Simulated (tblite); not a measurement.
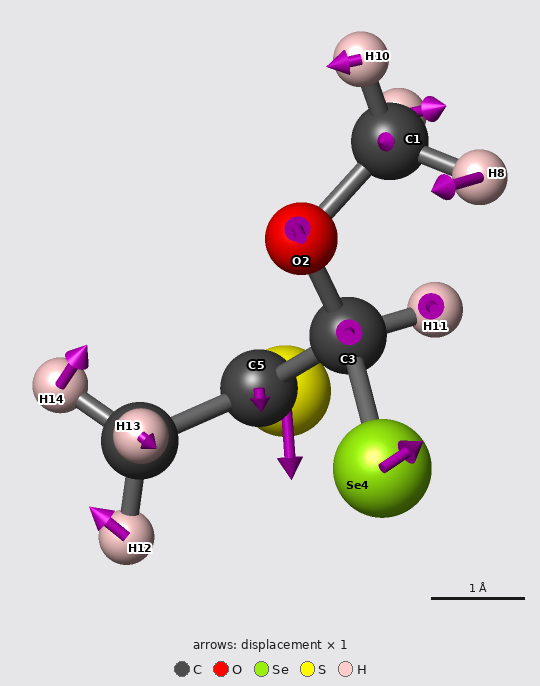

A relaxation of C₄H₇OSSe (charge −1). The starting structure is drawn; purple arrows show the displacements, at their true length. The two geometries are superimposed by the best rigid fit.

A ball-and-stick model, seen from a free direction.

Method: GFN2-xTB geometry optimisation, gas phase in tblite. 

**Describe the change and its energy.**

The S atom moves most after the best rigid fit: 0.96 Å. Largest moves by element: S 0.96 Å, H 0.81 Å, O 0.62 Å, Se 0.60 Å, C 0.40 Å. Near-neighbour distances that change, for instance: C–S 1.436 → 1.640 Å, C–Se 1.950 → 2.009 Å, C–H 1.117 → 1.088 Å, C–O 1.426 → 1.401 Å. Among the angles between lasting bonds that change: C–O–C 104.6° → 112.9°, O–C–Se 106.1° → 113.4°, Se–C–C 106.0° → 99.7°. Among other motions, groups turn about C–O by about 50°, C–C by about 40°. After 120 geometry steps the energy has fallen by 38.2 kcal/mol. The run took 6.3 s on 1 thread of Intel(R) Xeon(R) Processor @ 2.50GHz, with other jobs on the host.
